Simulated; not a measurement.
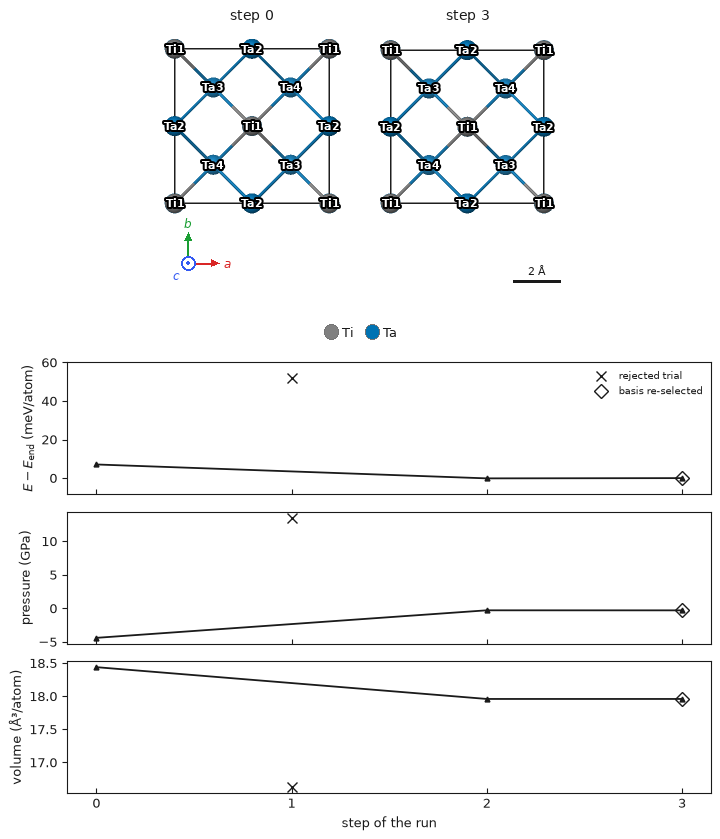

First and last geometry of a relaxation of a crystal of Ta₃Ti (built on the BiF3 (D0_3)_225 type) (coarse preliminary run), with the history of the run. Style: ball-and-stick. Shown: the conventional cell (4 times the calculation's cell), along the c axis. Lengths and directions refer to the drawn axes.

Case: BiF3 (D0_3) type (Fm-3m, No. 225).

The calculation used DFT PBE, scalar-relativistic, plane waves, PAW. (plane-wave cutoff 420 eV; k-point mesh 4 × 4 × 4; occupations gaussian; smearing width 0.1 eV; no spin polarisation; cell and atoms relaxed; force threshold 0.04 eV/Å; at most 70 steps)

Question: What do the curves and the structures tell?

Answer: It converged. The energy falls by 7.1 meV per atom in 1 accepted move (3 points after the start). All forces vanish by symmetry, so only the cell relaxes. The pressure goes from −4.38 to −0.29 GPa. The line search rejected the trial step at point 1 of the run. At 1 point the geometry stayed and the basis and grid were re-selected for the new cell (energy shift of 0.1 meV per atom at most each time). The atoms keep their places relative to the cell (all moves are under 0.005 Å). Cell: a = b = c 6.657 → 6.599 Å (−0.9 %). Volume −2.6 %. Among the contacts that change: Ti1–Ta2 3.329 → 3.299 Å, Ta3–Ta4 3.329 → 3.299 Å, Ta2–Ta3 2.883 → 2.857 Å, Ti1–Ta3 2.883 → 2.857 Å. The space group stays Fm-3m (No. 225). The run took 5.1 s on 1 thread of Intel(R) Xeon(R) 6975P-C (Granite Rapids), on a shared host, peak memory 0.36 GiB.

```tsv
step	E − E(0), meV/atom	pressure, GPa	volume, Å³/atom	note
0	0.00	-4.38	18.440	
1	44.75	13.52	16.625	rejected
2	-7.22	-0.28	17.960	
3	-7.08	-0.29	17.960	same geometry, new basis
```
